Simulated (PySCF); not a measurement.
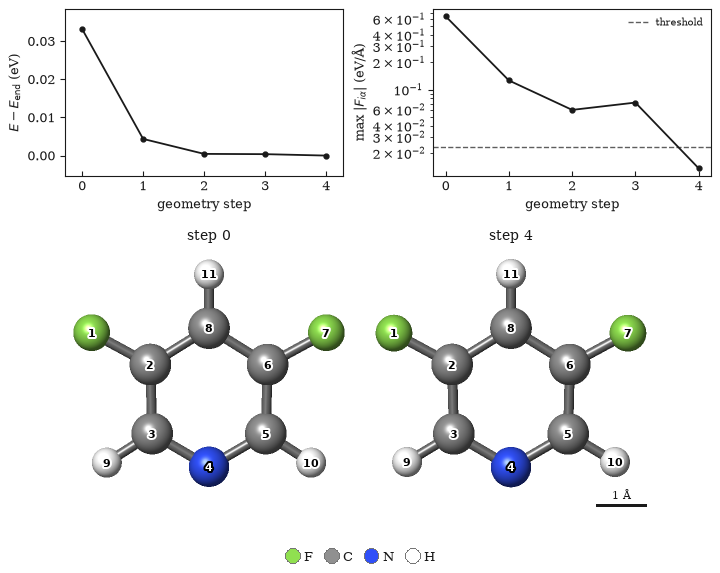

First and last geometry of a relaxation of C₅H₃F₂N, with the history of the run. A ball-and-stick model, seen face on.

The start comes from GFN2-xTB.

These are results of PBE0-D3(BJ)/def2-SVP geometry optimisation, gas phase in PySCF, not measurements. 

Question: What do the curves and the structures tell?

Answer: It converged. The largest move after the best rigid fit is that of H10, 0.038 Å. Largest moves by element: H 0.038 Å, F 0.013 Å, C 0.010 Å, N 0.008 Å. Some distances before and after: C6–F7 1.341 → 1.326 Å, C3–H9 1.080 → 1.095 Å, C3–N4 1.319 → 1.327 Å, C2–C3 1.389 → 1.394 Å. After 4 geometry steps the energy has fallen by 0.033 eV. The largest force component goes from 0.64 to 0.014 eV/Å. The run took of the order of 50 core-seconds on a shared host.

```json
{"step": "0", "E − E(0), eV": "0.0000", "largest force component, eV/Å": "0.6425"}
{"step": "1", "E − E(0), eV": "-0.0288", "largest force component, eV/Å": "0.1263"}
{"step": "2", "E − E(0), eV": "-0.0327", "largest force component, eV/Å": "0.0599"}
{"step": "3", "E − E(0), eV": "-0.0328", "largest force component, eV/Å": "0.0721"}
{"step": "4", "E − E(0), eV": "-0.0332", "largest force component, eV/Å": "0.0136"}
```
